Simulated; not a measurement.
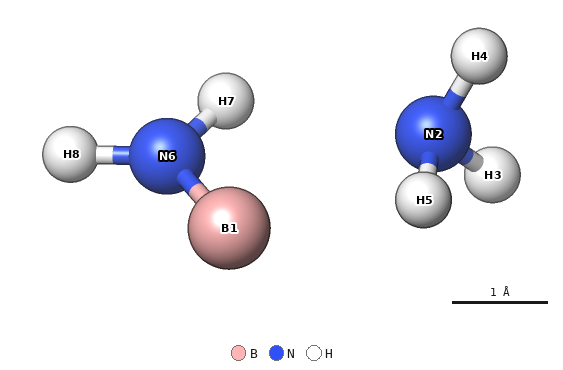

**Figure 1.** The starting structure (ball-and-stick view, seen at a tilt; atoms are numbered from 1 in the order of the input). Bond lengths as drawn: B–N 1.37 Å and H–N 1.02 to 1.04 Å.

# Molecular dynamics of BN₂H₅ (part 1 of 5)

The run: molecular dynamics of BN₂H₅. Method and program: RKS LDA/def2-SVP.

It belongs to a series of runs on one base structure; here: dynamics from the highest image of the converged band. Figures and captions count atoms from 1; the log counts them from 0 in places.

The input
```yaml
crystal:
  periodic: [false, false, false]
  atoms:
    - { symbol: B, position_ang: [0.022855, 0.767367, -0.941897] }
    - { symbol: "N", position_ang: [0.659094, -0.102109, 1.332765] }
    - { symbol: H, position_ang: [0.449199, 0.358345, 2.230644] }
    - { symbol: H, position_ang: [1.298844, -0.889191, 1.515787] }
    - { symbol: H, position_ang: [1.190013, 0.589131, 0.757429] }
    - { symbol: "N", position_ang: [-1.090834, -0.031974, -0.871705] }
    - { symbol: H, position_ang: [-1.166198, -0.580094, -0.001951] }
    - { symbol: H, position_ang: [-1.814174, -0.111476, -1.593473] }
basis:
  gaussian: { orbitals: def2-SVP }
hamiltonian:
  xc: lda
md:
  timestep: 0.5
  n_steps: 200
  ensemble: nve
  temperature: 300.0
  initial_velocities: maxwell_boltzmann
  seed: 9454
```

Command:
```bash
dft run input.yaml --threads 1 --pin off --max-ram 2048MiB --backend cpu --events-out ev --progress --plain --runs-dir out
```

Log
```
Engine: dft, aarch64-unknown-linux-gnu
Functional definition: SPW92
  exchange = slater_x
  correlation = pw_c
788 factors; their error is unknown
mean field evaluation 1: about -3687.3722 eV, gradient 7.9e1 eV
mean field evaluation 2: about -3643.0712 eV, gradient 1.5e2 eV
mean field evaluation 4: about -3699.4874 eV, gradient 9.3e0 eV
mean field evaluation 8: about -3699.8249 eV, gradient 1.1e-1 eV
mean field evaluation 16: about -3699.7918 eV, gradient 2.0e-4 eV
mean field -3699.79178350 eV, -135.9648402345 hartree, gradient 2.5e-5 eV, S^2 0.000000; 0 other end points of the search recorded, 0 dependent functions left out
the calculation of the forces begins
reference -3699.79181526 eV, -135.9648414018 hartree; 12, 12 occupied and 55, 55 virtual orbitals, 788 factors
md step     0: t =     0.00 fs  T =   300.0 K  F+E_penalty+E_count = -3699.79178350 eV  E_kin = 0.232668 eV  conserved = -3699.55911550 eV  (26 SCF iters)
these checks for a lower state are left out or cut short: starts, cluster_reference, orbital_swaps, neighbouring_geometries, increment
788 factors; their error is unknown
mean field -3699.78146709 eV, -135.9644611138 hartree, gradient 2.2e-5 eV, S^2 0.000000; 0 other end points of the search recorded, 0 dependent functions left out
the calculation of the forces begins
reference -3699.78149892 eV, -135.9644622835 hartree; 12, 12 occupied and 55, 55 virtual orbitals, 788 factors
md step     1: t =     0.50 fs  T =   287.1 K  F+E_penalty+E_count = -3699.78146709 eV  E_kin = 0.222655 eV  conserved = -3699.55881229 eV  (28 SCF iters)
[... from here on the SCF iterations and repeated set-up lines of each step are left out, up to the last step ...]
md step     2: t =     1.00 fs  T =   253.4 K  F+E_penalty+E_count = -3699.75469907 eV  E_kin = 0.196522 eV  conserved = -3699.55817701 eV  (28 SCF iters)
md step     3: t =     1.50 fs  T =   211.1 K  F+E_penalty+E_count = -3699.72121635 eV  E_kin = 0.163753 eV  conserved = -3699.55746345 eV  (28 SCF iters)
md step     4: t =     2.00 fs  T =   174.3 K  F+E_penalty+E_count = -3699.69210501 eV  E_kin = 0.135185 eV  conserved = -3699.55691961 eV  (27 SCF iters)
md step     5: t =     2.50 fs  T =   153.6 K  F+E_penalty+E_count = -3699.67586993 eV  E_kin = 0.119152 eV  conserved = -3699.55671774 eV  (28 SCF iters)
md step     6: t =     3.00 fs  T =   153.2 K  F+E_penalty+E_count = -3699.67568810 eV  E_kin = 0.118779 eV  conserved = -3699.55690877 eV  (28 SCF iters)
md step     7: t =     3.50 fs  T =   169.1 K  F+E_penalty+E_count = -3699.68858215 eV  E_kin = 0.131168 eV  conserved = -3699.55741432 eV  (27 SCF iters)
md step     8: t =     4.00 fs  T =   191.6 K  F+E_penalty+E_count = -3699.70664746 eV  E_kin = 0.148589 eV  conserved = -3699.55805805 eV  (28 SCF iters)
md step     9: t =     4.50 fs  T =   207.9 K  F+E_penalty+E_count = -3699.71987049 eV  E_kin = 0.161259 eV  conserved = -3699.55861158 eV  (28 SCF iters)
md step    10: t =     5.00 fs  T =   207.5 K  F+E_penalty+E_count = -3699.71978439 eV  E_kin = 0.160938 eV  conserved = -3699.55884612 eV  (28 SCF iters)
md step    11: t =     5.50 fs  T =   186.3 K  F+E_penalty+E_count = -3699.70306243 eV  E_kin = 0.144456 eV  conserved = -3699.55860659 eV  (28 SCF iters)
md step    12: t =     6.00 fs  T =   149.4 K  F+E_penalty+E_count = -3699.67381026 eV  E_kin = 0.115892 eV  conserved = -3699.55791803 eV  (28 SCF iters)
md step    13: t =     6.50 fs  T =   110.8 K  F+E_penalty+E_count = -3699.64296112 eV  E_kin = 0.085902 eV  conserved = -3699.55705899 eV  (28 SCF iters)
md step    14: t =     7.00 fs  T =    86.9 K  F+E_penalty+E_count = -3699.62384128 eV  E_kin = 0.067363 eV  conserved = -3699.55647789 eV  (28 SCF iters)
md step    15: t =     7.50 fs  T =    88.8 K  F+E_penalty+E_count = -3699.62535559 eV  E_kin = 0.068836 eV  conserved = -3699.55651940 eV  (28 SCF iters)
md step    16: t =     8.00 fs  T =   115.6 K  F+E_penalty+E_count = -3699.64685524 eV  E_kin = 0.089689 eV  conserved = -3699.55716606 eV  (28 SCF iters)
md step    17: t =     8.50 fs  T =   155.2 K  F+E_penalty+E_count = -3699.67840120 eV  E_kin = 0.120349 eV  conserved = -3699.55805234 eV  (27 SCF iters)
md step    18: t =     9.00 fs  T =   190.2 K  F+E_penalty+E_count = -3699.70622250 eV  E_kin = 0.147487 eV  conserved = -3699.55873511 eV  (28 SCF iters)
md step    19: t =     9.50 fs  T =   207.0 K  F+E_penalty+E_count = -3699.71947682 eV  E_kin = 0.160524 eV  conserved = -3699.55895302 eV  (28 SCF iters)
md step    20: t =    10.00 fs  T =   200.8 K  F+E_penalty+E_count = -3699.71443039 eV  E_kin = 0.155736 eV  conserved = -3699.55869407 eV  (28 SCF iters)
md step    21: t =    10.50 fs  T =   176.3 K  F+E_penalty+E_count = -3699.69485145 eV  E_kin = 0.136735 eV  conserved = -3699.55811691 eV  (28 SCF iters)
md step    22: t =    11.00 fs  T =   144.7 K  F+E_penalty+E_count = -3699.66963692 eV  E_kin = 0.112187 eV  conserved = -3699.55744987 eV  (28 SCF iters)
md step    23: t =    11.50 fs  T =   119.0 K  F+E_penalty+E_count = -3699.64920775 eV  E_kin = 0.092285 eV  conserved = -3699.55692230 eV  (28 SCF iters)
md step    24: t =    12.00 fs  T =   109.8 K  F+E_penalty+E_count = -3699.64183269 eV  E_kin = 0.085119 eV  conserved = -3699.55671391 eV  (28 SCF iters)
md step    25: t =    12.50 fs  T =   121.0 K  F+E_penalty+E_count = -3699.65076551 eV  E_kin = 0.093862 eV  conserved = -3699.55690392 eV  (28 SCF iters)
md step    26: t =    13.00 fs  T =   149.0 K  F+E_penalty+E_count = -3699.67301493 eV  E_kin = 0.115579 eV  conserved = -3699.55743578 eV  (28 SCF iters)
md step    27: t =    13.50 fs  T =   183.3 K  F+E_penalty+E_count = -3699.70027143 eV  E_kin = 0.142145 eV  conserved = -3699.55812615 eV  (28 SCF iters)
md step    28: t =    14.00 fs  T =   210.3 K  F+E_penalty+E_count = -3699.72182835 eV  E_kin = 0.163109 eV  conserved = -3699.55871926 eV  (29 SCF iters)
md step    29: t =    14.50 fs  T =   218.8 K  F+E_penalty+E_count = -3699.72863031 eV  E_kin = 0.169665 eV  conserved = -3699.55896549 eV  (29 SCF iters)
md step    30: t =    15.00 fs  T =   204.3 K  F+E_penalty+E_count = -3699.71716837 eV  E_kin = 0.158455 eV  conserved = -3699.55871359 eV  (30 SCF iters)
md step    31: t =    15.50 fs  T =   172.4 K  F+E_penalty+E_count = -3699.69172389 eV  E_kin = 0.133714 eV  conserved = -3699.55800984 eV  (29 SCF iters)
md step    32: t =    16.00 fs  T =   137.1 K  F+E_penalty+E_count = -3699.66346771 eV  E_kin = 0.106321 eV  conserved = -3699.55714717 eV  (30 SCF iters)
md step    33: t =    16.50 fs  T =   115.1 K  F+E_penalty+E_count = -3699.64582833 eV  E_kin = 0.089265 eV  conserved = -3699.55656373 eV  (30 SCF iters)
md step    34: t =    17.00 fs  T =   117.6 K  F+E_penalty+E_count = -3699.64781617 eV  E_kin = 0.091236 eV  conserved = -3699.55658023 eV  (29 SCF iters)
md step    35: t =    17.50 fs  T =   144.5 K  F+E_penalty+E_count = -3699.66921962 eV  E_kin = 0.112052 eV  conserved = -3699.55716775 eV  (28 SCF iters)
md step    36: t =    18.00 fs  T =   184.4 K  F+E_penalty+E_count = -3699.70101469 eV  E_kin = 0.143038 eV  conserved = -3699.55797657 eV  (28 SCF iters)
md step    37: t =    18.50 fs  T =   221.7 K  F+E_penalty+E_count = -3699.73057538 eV  E_kin = 0.171977 eV  conserved = -3699.55859837 eV  (28 SCF iters)
md step    38: t =    19.00 fs  T =   243.8 K  F+E_penalty+E_count = -3699.74790746 eV  E_kin = 0.189101 eV  conserved = -3699.55880607 eV  (28 SCF iters)
md step    39: t =    19.50 fs  T =   245.9 K  F+E_penalty+E_count = -3699.74931413 eV  E_kin = 0.190711 eV  conserved = -3699.55860337 eV  (28 SCF iters)
md step    40: t =    20.00 fs  T =   231.4 K  F+E_penalty+E_count = -3699.73756641 eV  E_kin = 0.179431 eV  conserved = -3699.55813529 eV  (28 SCF iters)
md step    41: t =    20.50 fs  T =   209.1 K  F+E_penalty+E_count = -3699.71976576 eV  E_kin = 0.162178 eV  conserved = -3699.55758776 eV  (28 SCF iters)
md step    42: t =    21.00 fs  T =   189.9 K  F+E_penalty+E_count = -3699.70440793 eV  E_kin = 0.147271 eV  conserved = -3699.55713691 eV  (28 SCF iters)
md step    43: t =    21.50 fs  T =   182.6 K  F+E_penalty+E_count = -3699.69852725 eV  E_kin = 0.141600 eV  conserved = -3699.55692741 eV  (29 SCF iters)
md step    44: t =    22.00 fs  T =   191.3 K  F+E_penalty+E_count = -3699.70536958 eV  E_kin = 0.148327 eV  conserved = -3699.55704276 eV  (28 SCF iters)
md step    45: t =    22.50 fs  T =   213.6 K  F+E_penalty+E_count = -3699.72309831 eV  E_kin = 0.165632 eV  conserved = -3699.55746641 eV  (29 SCF iters)
md step    46: t =    23.00 fs  T =   241.2 K  F+E_penalty+E_count = -3699.74510752 eV  E_kin = 0.187042 eV  conserved = -3699.55806600 eV  (28 SCF iters)
md step    47: t =    23.50 fs  T =   262.4 K  F+E_penalty+E_count = -3699.76214435 eV  E_kin = 0.203521 eV  conserved = -3699.55862328 eV  (29 SCF iters)
md step    48: t =    24.00 fs  T =   266.7 K  F+E_penalty+E_count = -3699.76574916 eV  E_kin = 0.206847 eV  conserved = -3699.55890264 eV  (28 SCF iters)
md step    49: t =    24.50 fs  T =   249.1 K  F+E_penalty+E_count = -3699.75191074 eV  E_kin = 0.193168 eV  conserved = -3699.55874317 eV  (29 SCF iters)
md step    50: t =    25.00 fs  T =   213.2 K  F+E_penalty+E_count = -3699.72346800 eV  E_kin = 0.165311 eV  conserved = -3699.55815668 eV  (29 SCF iters)
md step    51: t =    25.50 fs  T =   170.7 K  F+E_penalty+E_count = -3699.68977094 eV  E_kin = 0.132391 eV  conserved = -3699.55737966 eV  (29 SCF iters)
md step    52: t =    26.00 fs  T =   136.9 K  F+E_penalty+E_count = -3699.66293840 eV  E_kin = 0.106146 eV  conserved = -3699.55679246 eV  (29 SCF iters)
md step    53: t =    26.50 fs  T =   123.0 K  F+E_penalty+E_count = -3699.65206117 eV  E_kin = 0.095366 eV  conserved = -3699.55669492 eV  (29 SCF iters)
md step    54: t =    27.00 fs  T =   131.0 K  F+E_penalty+E_count = -3699.65869814 eV  E_kin = 0.101598 eV  conserved = -3699.55709971 eV  (27 SCF iters)
md step    55: t =    27.50 fs  T =   153.3 K  F+E_penalty+E_count = -3699.67665434 eV  E_kin = 0.118914 eV  conserved = -3699.55774053 eV  (28 SCF iters)
md step    56: t =    28.00 fs  T =   177.5 K  F+E_penalty+E_count = -3699.69593629 eV  E_kin = 0.137655 eV  conserved = -3699.55828101 eV  (27 SCF iters)
md step    57: t =    28.50 fs  T =   192.6 K  F+E_penalty+E_count = -3699.70788353 eV  E_kin = 0.149367 eV  conserved = -3699.55851615 eV  (28 SCF iters)
md step    58: t =    29.00 fs  T =   193.5 K  F+E_penalty+E_count = -3699.70847037 eV  E_kin = 0.150049 eV  conserved = -3699.55842101 eV  (29 SCF iters)
md step    59: t =    29.50 fs  T =   181.6 K  F+E_penalty+E_count = -3699.69889425 eV  E_kin = 0.140811 eV  conserved = -3699.55808357 eV  (28 SCF iters)
md step    60: t =    30.00 fs  T =   163.3 K  F+E_penalty+E_count = -3699.68431165 eV  E_kin = 0.126681 eV  conserved = -3699.55763052 eV  (29 SCF iters)
md step    61: t =    30.50 fs  T =   147.8 K  F+E_penalty+E_count = -3699.67182130 eV  E_kin = 0.114623 eV  conserved = -3699.55719801 eV  (28 SCF iters)
md step    62: t =    31.00 fs  T =   143.5 K  F+E_penalty+E_count = -3699.66822312 eV  E_kin = 0.111298 eV  conserved = -3699.55692501 eV  (29 SCF iters)
md step    63: t =    31.50 fs  T =   155.8 K  F+E_penalty+E_count = -3699.67776928 eV  E_kin = 0.120844 eV  conserved = -3699.55692560 eV  (29 SCF iters)
md step    64: t =    32.00 fs  T =   184.6 K  F+E_penalty+E_count = -3699.70038852 eV  E_kin = 0.143153 eV  conserved = -3699.55723527 eV  (29 SCF iters)
md step    65: t =    32.50 fs  T =   223.6 K  F+E_penalty+E_count = -3699.73118932 eV  E_kin = 0.173419 eV  conserved = -3699.55777061 eV  (28 SCF iters)
md step    66: t =    33.00 fs  T =   262.4 K  F+E_penalty+E_count = -3699.76181594 eV  E_kin = 0.203475 eV  conserved = -3699.55834103 eV  (28 SCF iters)
md step    67: t =    33.50 fs  T =   289.8 K  F+E_penalty+E_count = -3699.78344445 eV  E_kin = 0.224730 eV  conserved = -3699.55871469 eV  (28 SCF iters)
md step    68: t =    34.00 fs  T =   298.7 K  F+E_penalty+E_count = -3699.79037547 eV  E_kin = 0.231660 eV  conserved = -3699.55871501 eV  (29 SCF iters)
md step    69: t =    34.50 fs  T =   289.3 K  F+E_penalty+E_count = -3699.78270638 eV  E_kin = 0.224388 eV  conserved = -3699.55831825 eV  (29 SCF iters)
md step    70: t =    35.00 fs  T =   269.4 K  F+E_penalty+E_count = -3699.76660326 eV  E_kin = 0.208902 eV  conserved = -3699.55770149 eV  (29 SCF iters)
md step    71: t =    35.50 fs  T =   250.6 K  F+E_penalty+E_count = -3699.75152804 eV  E_kin = 0.194352 eV  conserved = -3699.55717628 eV  (29 SCF iters)
md step    72: t =    36.00 fs  T =   243.1 K  F+E_penalty+E_count = -3699.74551020 eV  E_kin = 0.188502 eV  conserved = -3699.55700823 eV  (28 SCF iters)
md step    73: t =    36.50 fs  T =   250.0 K  F+E_penalty+E_count = -3699.75115742 eV  E_kin = 0.193909 eV  conserved = -3699.55724843 eV  (28 SCF iters)
md step    74: t =    37.00 fs  T =   267.1 K  F+E_penalty+E_count = -3699.76484951 eV  E_kin = 0.207124 eV  conserved = -3699.55772531 eV  (28 SCF iters)
md step    75: t =    37.50 fs  T =   285.1 K  F+E_penalty+E_count = -3699.77926663 eV  E_kin = 0.221080 eV  conserved = -3699.55818648 eV  (28 SCF iters)
md step    76: t =    38.00 fs  T =   295.0 K  F+E_penalty+E_count = -3699.78722010 eV  E_kin = 0.228772 eV  conserved = -3699.55844808 eV  (28 SCF iters)
md step    77: t =    38.50 fs  T =   291.6 K  F+E_penalty+E_count = -3699.78456310 eV  E_kin = 0.226118 eV  conserved = -3699.55844551 eV  (28 SCF iters)
md step    78: t =    39.00 fs  T =   274.8 K  F+E_penalty+E_count = -3699.77131678 eV  E_kin = 0.213114 eV  conserved = -3699.55820285 eV  (28 SCF iters)
md step    79: t =    39.50 fs  T =   249.6 K  F+E_penalty+E_count = -3699.75135013 eV  E_kin = 0.193553 eV  conserved = -3699.55779669 eV  (28 SCF iters)
md step    80: t =    40.00 fs  T =   224.1 K  F+E_penalty+E_count = -3699.73113063 eV  E_kin = 0.173782 eV  conserved = -3699.55734887 eV  (28 SCF iters)
md step    81: t =    40.50 fs  T =   207.2 K  F+E_penalty+E_count = -3699.71772477 eV  E_kin = 0.160706 eV  conserved = -3699.55701907 eV  (30 SCF iters)
md step    82: t =    41.00 fs  T =   205.4 K  F+E_penalty+E_count = -3699.71626556 eV  E_kin = 0.159310 eV  conserved = -3699.55695553 eV  (29 SCF iters)
md step    83: t =    41.50 fs  T =   219.8 K  F+E_penalty+E_count = -3699.72768463 eV  E_kin = 0.170470 eV  conserved = -3699.55721471 eV  (29 SCF iters)
md step    84: t =    42.00 fs  T =   245.2 K  F+E_penalty+E_count = -3699.74790306 eV  E_kin = 0.190191 eV  conserved = -3699.55771196 eV  (30 SCF iters)
md step    85: t =    42.50 fs  T =   272.0 K  F+E_penalty+E_count = -3699.76919192 eV  E_kin = 0.210945 eV  conserved = -3699.55824713 eV  (29 SCF iters)
md step    86: t =    43.00 fs  T =   289.7 K  F+E_penalty+E_count = -3699.78329843 eV  E_kin = 0.224709 eV  conserved = -3699.55858973 eV  (29 SCF iters)
md step    87: t =    43.50 fs  T =   292.0 K  F+E_penalty+E_count = -3699.78502240 eV  E_kin = 0.226443 eV  conserved = -3699.55857928 eV  (29 SCF iters)
md step    88: t =    44.00 fs  T =   279.1 K  F+E_penalty+E_count = -3699.77466692 eV  E_kin = 0.216460 eV  conserved = -3699.55820701 eV  (29 SCF iters)
md step    89: t =    44.50 fs  T =   258.5 K  F+E_penalty+E_count = -3699.75810070 eV  E_kin = 0.200457 eV  conserved = -3699.55764389 eV  (29 SCF iters)
md step    90: t =    45.00 fs  T =   241.0 K  F+E_penalty+E_count = -3699.74406996 eV  E_kin = 0.186898 eV  conserved = -3699.55717180 eV  (29 SCF iters)
md step    91: t =    45.50 fs  T =   235.8 K  F+E_penalty+E_count = -3699.73987541 eV  E_kin = 0.182849 eV  conserved = -3699.55702671 eV  (29 SCF iters)
md step    92: t =    46.00 fs  T =   245.6 K  F+E_penalty+E_count = -3699.74777146 eV  E_kin = 0.190512 eV  conserved = -3699.55725931 eV  (30 SCF iters)
md step    93: t =    46.50 fs  T =   266.2 K  F+E_penalty+E_count = -3699.76416000 eV  E_kin = 0.206438 eV  conserved = -3699.55772217 eV  (30 SCF iters)
md step    94: t =    47.00 fs  T =   288.3 K  F+E_penalty+E_count = -3699.78179041 eV  E_kin = 0.223608 eV  conserved = -3699.55818246 eV  (30 SCF iters)
md step    95: t =    47.50 fs  T =   302.9 K  F+E_penalty+E_count = -3699.79333774 eV  E_kin = 0.234886 eV  conserved = -3699.55845125 eV  (29 SCF iters)
md step    96: t =    48.00 fs  T =   304.3 K  F+E_penalty+E_count = -3699.79441252 eV  E_kin = 0.235971 eV  conserved = -3699.55844166 eV  (29 SCF iters)
md step    97: t =    48.50 fs  T =   292.5 K  F+E_penalty+E_count = -3699.78502246 eV  E_kin = 0.226859 eV  conserved = -3699.55816360 eV  (28 SCF iters)
md step    98: t =    49.00 fs  T =   273.0 K  F+E_penalty+E_count = -3699.76945114 eV  E_kin = 0.211742 eV  conserved = -3699.55770944 eV  (28 SCF iters)
md step    99: t =    49.50 fs  T =   254.7 K  F+E_penalty+E_count = -3699.75475912 eV  E_kin = 0.197516 eV  conserved = -3699.55724361 eV  (28 SCF iters)
md step   100: t =    50.00 fs  T =   246.5 K  F+E_penalty+E_count = -3699.74816219 eV  E_kin = 0.191204 eV  conserved = -3699.55695839 eV  (30 SCF iters)
md step   101: t =    50.50 fs  T =   254.1 K  F+E_penalty+E_count = -3699.75404871 eV  E_kin = 0.197065 eV  conserved = -3699.55698380 eV  (30 SCF iters)
md step   102: t =    51.00 fs  T =   276.8 K  F+E_penalty+E_count = -3699.77200466 eV  E_kin = 0.214695 eV  conserved = -3699.55730989 eV  (30 SCF iters)
md step   103: t =    51.50 fs  T =   308.4 K  F+E_penalty+E_count = -3699.79698238 eV  E_kin = 0.239194 eV  conserved = -3699.55778879 eV  (29 SCF iters)
md step   104: t =    52.00 fs  T =   339.6 K  F+E_penalty+E_count = -3699.82158120 eV  E_kin = 0.263370 eV  conserved = -3699.55821117 eV  (29 SCF iters)
md step   105: t =    52.50 fs  T =   362.2 K  F+E_penalty+E_count = -3699.83929495 eV  E_kin = 0.280896 eV  conserved = -3699.55839876 eV  (29 SCF iters)
md step   106: t =    53.00 fs  T =   372.7 K  F+E_penalty+E_count = -3699.84728918 eV  E_kin = 0.289016 eV  conserved = -3699.55827270 eV  (30 SCF iters)
md step   107: t =    53.50 fs  T =   373.5 K  F+E_penalty+E_count = -3699.84760001 eV  E_kin = 0.289708 eV  conserved = -3699.55789240 eV  (30 SCF iters)
md step   108: t =    54.00 fs  T =   372.3 K  F+E_penalty+E_count = -3699.84616569 eV  E_kin = 0.288719 eV  conserved = -3699.55744681 eV  (29 SCF iters)
md step   109: t =    54.50 fs  T =   377.4 K  F+E_penalty+E_count = -3699.84989783 eV  E_kin = 0.292728 eV  conserved = -3699.55716991 eV  (28 SCF iters)
md step   110: t =    55.00 fs  T =   394.4 K  F+E_penalty+E_count = -3699.86311229 eV  E_kin = 0.305904 eV  conserved = -3699.55720841 eV  (29 SCF iters)
md step   111: t =    55.50 fs  T =   422.6 K  F+E_penalty+E_count = -3699.88530184 eV  E_kin = 0.327769 eV  conserved = -3699.55753301 eV  (28 SCF iters)
md step   112: t =    56.00 fs  T =   455.9 K  F+E_penalty+E_count = -3699.91154729 eV  E_kin = 0.353578 eV  conserved = -3699.55796921 eV  (28 SCF iters)
md step   113: t =    56.50 fs  T =   485.9 K  F+E_penalty+E_count = -3699.93512471 eV  E_kin = 0.376809 eV  conserved = -3699.55831609 eV  (28 SCF iters)
```

The LDA/def2-SVP dynamics run behind this (8 atoms in its input) took 3 min of wall time on one thread of Arm Neoverse V1, with a peak memory of 0.1 GiB. The host was shared, and the program was a development build.
